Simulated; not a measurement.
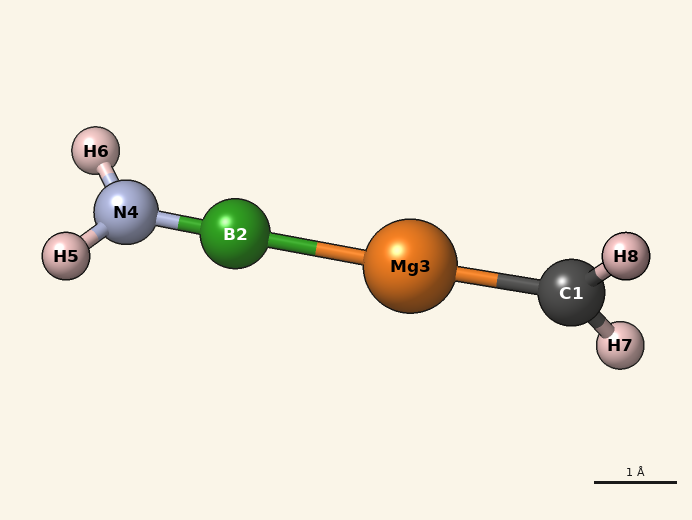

The view is orthographic, and the bar gives the scale. Computed geometry: PBE-D4/def2-SVP optimisation. No frequency run is at hand to confirm it as a minimum.

Give an XYZ file in the frame of the picture: x to the right, y up, z towards the viewer, origin at the mean of the atomic positions.

```xyz
8
CH4BMgN
C    2.79  -0.50   0.25
B   -1.33   0.22  -0.10
Mg   0.82  -0.18   0.10
N   -2.67   0.48  -0.24
H   -3.41  -0.05   0.23
H   -3.05   1.24  -0.83
H    3.39  -1.15  -0.42
H    3.47  -0.06   1.02
```

The run behind this (8 atoms in its input) took 11 s of wall time on 2 threads of AMD EPYC 7B13. The host was shared, and the program was a development build.
